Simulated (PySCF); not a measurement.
Run report: C6H10FP, excited-state calculation

System: C6H10FP.
Method: TDA OLYP/pcSseg-0, vertical, gas phase, core orbitals frozen in the response (PySCF 2.14.0).

The geometry comes from this level: GFN2-xTB. It belongs to a series of runs on one base structure; here: OLYP/pcSseg-0; 3 states, TDA; conv 1e-07.

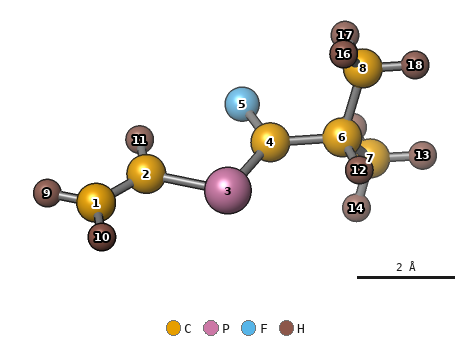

Figure 1. The structure (ball-and-stick view, seen at a tilt; atoms are numbered from 1 in the order of the input).

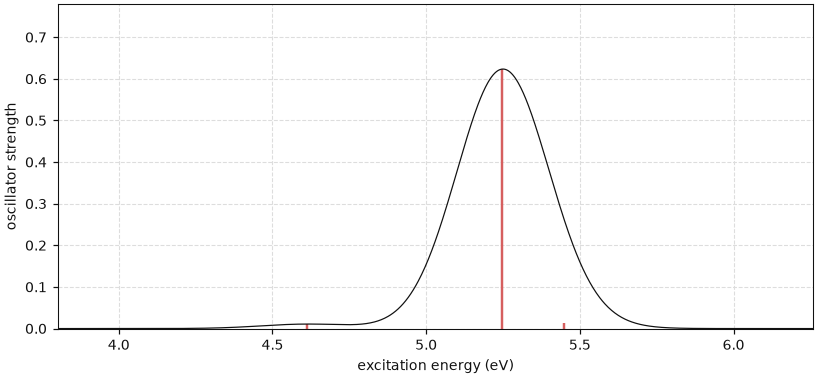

Figure 2. Computed excitations as sticks (degenerate states added up, dark ones marked on the axis), with a Gaussian envelope of 0.35 eV full width at half maximum, scaled to the tallest. Of the 3 states the lowest lies at 4.61 eV (f = 0.011); the strongest line is at 5.25 eV, or 236 nm (f = 0.624).

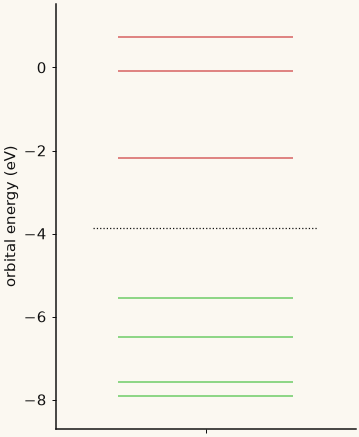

Figure 3. Orbital energies near the frontier; the dotted line parts filled from empty levels, and levels within 0.02 eV of each other stand side by side. Highest filled −5.56 eV, lowest empty −2.18 eV, 3.38 eV apart.

These pictures come from the run below.

Input file
```
{"job": {"kind": "uv", "xc": "OLYP", "basis": "pcSseg-0", "nstates": 3, "ntriplets": 5, "tda": true, "scf": {"conv": 1e-07}}, "charge": 0, "multiplicity": 1}
C      4.045544     0.019748    -0.077028
C      2.771369    -0.077178     0.285485
P      1.429897     0.256677    -0.881809
C      0.077552    -0.010915     0.087429
F      0.169840    -0.377667     1.388811
C     -1.330125     0.132278    -0.399683
C     -2.066871    -1.205170    -0.287521
C     -2.057611     1.219539     0.396220
H      4.849815    -0.178558     0.613476
H      4.331114     0.300911    -1.078205
H      2.501868    -0.359981     1.294482
H     -1.274335     0.428214    -1.453287
H     -3.085153    -1.104077    -0.654815
H     -1.558593    -1.968123    -0.873418
H     -2.101625    -1.528762     0.750552
H     -1.542711     2.172514     0.294270
H     -2.092736     0.954242     1.450781
H     -3.075997     1.332625     0.032632
```

The first line tells a small driver script what to run in PySCF; the rest is the geometry in Å.

Run as:
```bash
OMP_NUM_THREADS=1 python <driver script> task.json out
```

What the program printed
```
final grid: 144504 points
cycle   1  E = -674.4516947809  dE =  5.548e-01  |g| = 5.569e-01  |ddm| = 4.377e+00
cycle   2  E = -674.2686959146  dE =  1.830e-01  |g| = 1.037e+00  |ddm| = 1.782e+00
cycle   3  E = -674.5048131455  dE = -2.361e-01  |g| = 2.713e-01  |ddm| = 1.363e+00
cycle   4  E = -674.5262858013  dE = -2.147e-02  |g| = 1.027e-01  |ddm| = 5.380e-01
cycle   5  E = -674.5293524805  dE = -3.067e-03  |g| = 4.423e-02  |ddm| = 2.091e-01
cycle   6  E = -674.5297645736  dE = -4.121e-04  |g| = 8.864e-03  |ddm| = 5.124e-02
cycle   7  E = -674.5297854104  dE = -2.084e-05  |g| = 2.557e-03  |ddm| = 1.747e-02
cycle   8  E = -674.5297865121  dE = -1.102e-06  |g| = 1.521e-03  |ddm| = 4.411e-03
cycle   9  E = -674.5297871960  dE = -6.840e-07  |g| = 2.030e-04  |ddm| = 2.112e-03
cycle  10  E = -674.5297872072  dE = -1.114e-08  |g| = 5.292e-05  |ddm| = 3.073e-04
converged SCF energy = -674.5297872072

Static polarisability (au): isotropic 88.718, principal 56.677 67.436 142.042

Singlet excitations
state   eV       nm        f      main configurations
  1   4.6133    268.8   0.01086   H-1->L 0.97
  2   5.2480    236.3   0.62350   H->L 0.79
  3   5.4473    227.6   0.01434   H-2->L 0.50, H->L+1 0.48

Triplet excitations (Tamm-Dancoff, eV): 2.6811 4.0683 4.5753 5.3590 5.5554
```

Results in brief

```tsv
quantity	value
outcome	converged
total energy	−674.529787 hartree
HOMO	−5.56 eV
LUMO	−2.18 eV
dipole moment	0.86 D
mean polarisability	88.72 a.u.
lowest singlet excitation	4.61 eV
hardware	1 CPU thread, shared host
wall time	15 s
peak memory	0.48 GiB
```

Settings chosen away from the usual ones: OLYP/pcSseg-0; 3 states, TDA; conv 1e-07.

Hardware: one thread of Arm Neoverse V1. The machine was shared with other jobs.
